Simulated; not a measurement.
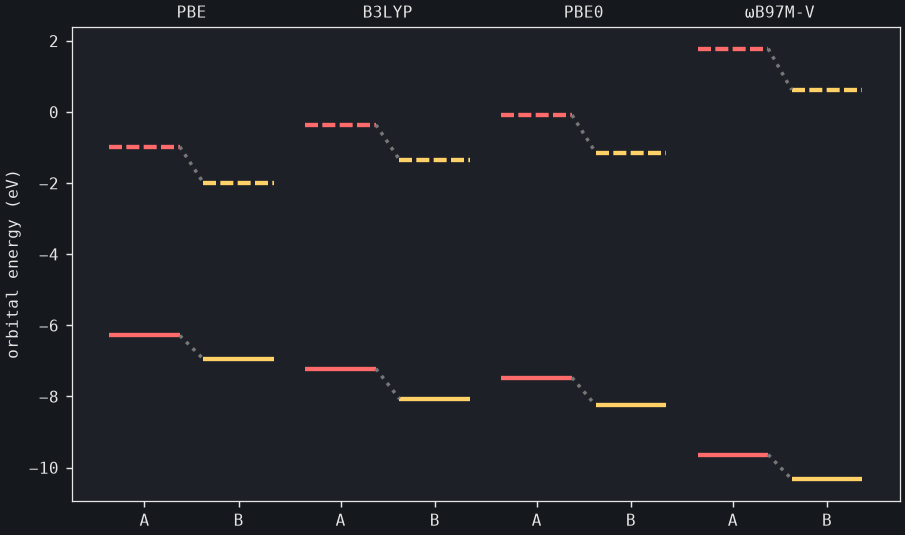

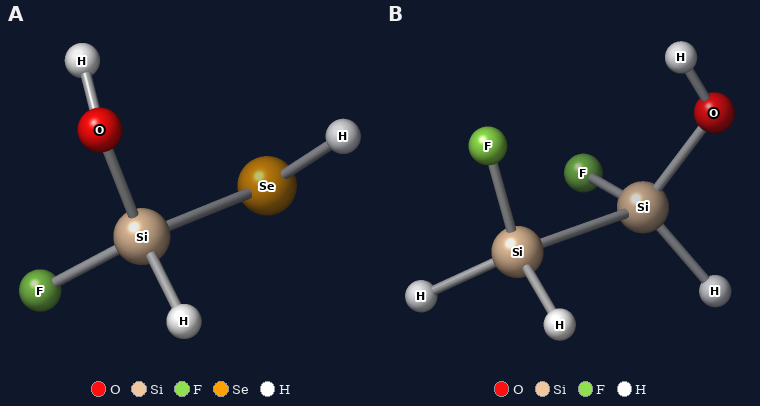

One change: A, SiH₃SeOF (SMILES O[Si@@H](F)[SeH]), becomes B, Si₂H₄OF₂ (SMILES O[Si@H](F)[SiH2]F). SeH on Si is replaced by SiH₂F (bound through Si). HOMO (solid) and LUMO (dashed) computed in def2-TZVPP at PBE0-D4/def2-TZVP geometries, both minima by their frequencies, gas phase. Empty levels above zero depend strongly on the basis.

**What does the change do to HOMO and LUMO?**

PBE: the HOMO falls by 0.66 eV, the LUMO falls by 1.01 eV, and the separation goes from 5.31 to 4.96 eV. B3LYP: the HOMO falls by 0.85 eV, the LUMO falls by 0.98 eV, and the separation goes from 6.86 to 6.73 eV. PBE0: the HOMO falls by 0.78 eV, the LUMO falls by 1.05 eV, and the separation goes from 7.38 to 7.11 eV. ωB97M-V: the HOMO falls by 0.69 eV, the LUMO falls by 1.16 eV, and the separation goes from 11.42 to 10.95 eV.

**Do the functionals agree on the effect?**

They agree on the direction for both levels; the HOMO shift lies between −0.85 and −0.66 eV and the LUMO shift between −1.16 and −0.98 eV, while the separations themselves differ by up to 6.1 eV between functionals.

Caveats: one conformer of each flexible molecule.
